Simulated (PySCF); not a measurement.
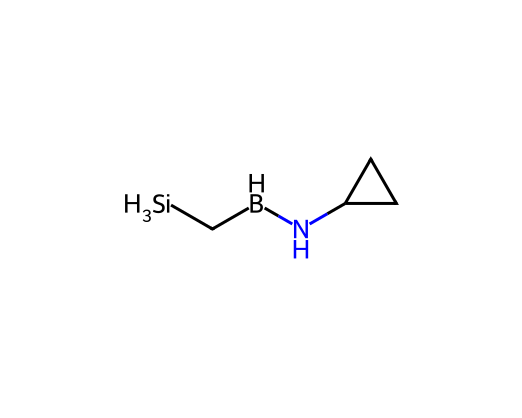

The computed structure is the end point of a GFN2-xTB optimisation. No frequency run is at hand to confirm it as a minimum. Properties computed with CAM-B3LYP/def2-SVPD, gas phase (PySCF 2.14.0). Excitations: vertical, linear response.

Question: Estimate the dipole moment.

Answer: 1.75 D.

Question: What is the brightest of the 8 lowest singlets?

Answer: 6.76 eV.

Question: What is the HOMO–LUMO gap?

Answer: 9.37 eV.

Question: Estimate the HOMO energy (Kohn–Sham orbital).

Answer: −8.28 eV.

The geometry is semi-empirical. Around B, Si such bond lengths and angles can be off by a tenth of an ångström or more and by several degrees, and values that hang on the shape move with them.

Timing: the TDDFT CAM-B3LYP/def2-SVPD run behind this (19 atoms in its input) took 1.8 min of wall time on one thread of Arm Neoverse N1, with a peak memory of 1.2 GiB. The host was shared with other jobs.
